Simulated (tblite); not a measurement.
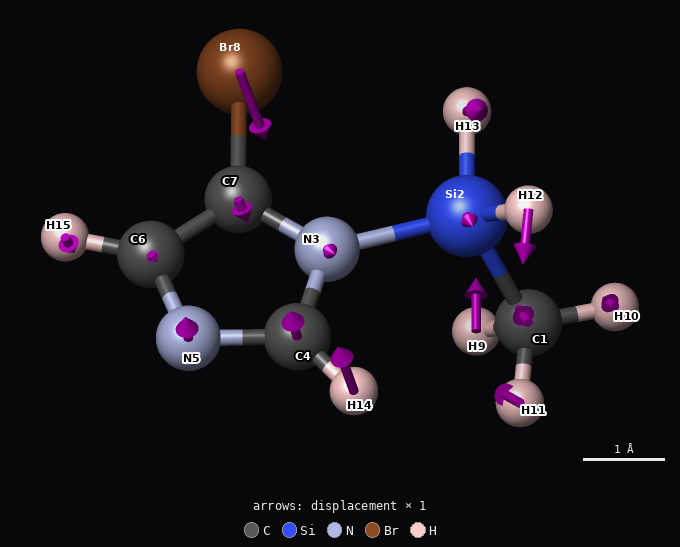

This is a relaxation of C$_{4}$H$_{7}$BrN$_{2}$Si. The starting structure is drawn; purple arrows show the displacements, at their true length. The two geometries are superimposed by the best rigid fit.

The picture is a ball-and-stick view, seen at a tilt.

Theory: tblite 0.8.0, GFN2-xTB geometry optimisation, gas phase. 

**What did the optimiser do to the structure, and how much energy did it gain?**

Br8 moves most after the best rigid fit: 1.14 Å. By element the largest moves are Br 1.14 Å, H 0.97 Å, C 0.56 Å, N 0.43 Å, Si 0.23 Å. Near-neighbour distances that change, for instance: Si2–Br8 3.529 → 3.420 Å, C4–N5 1.348 → 1.299 Å, C1–Si2 1.845 → 1.893 Å, Si2–N3 1.811 → 1.769 Å. Bond angles that change, for instance: N3–Si2–H12 111.2° → 101.5°, Si2–N3–C4 122.7° → 128.7°, C1–Si2–H12 107.5° → 113.2°. Among other motions, torsion angles change about Si2–N3 by about 45°. Over 151 geometry steps the energy falls by 10.4 kcal/mol.

Time and hardware: the GFN2-xTB geometry optimisation behind this (15 atoms in its input) took 1.2 s (wall time) on one thread of Arm Neoverse V1, with a peak memory of 0.18 GiB. The host was shared with other jobs, which can slow a run.
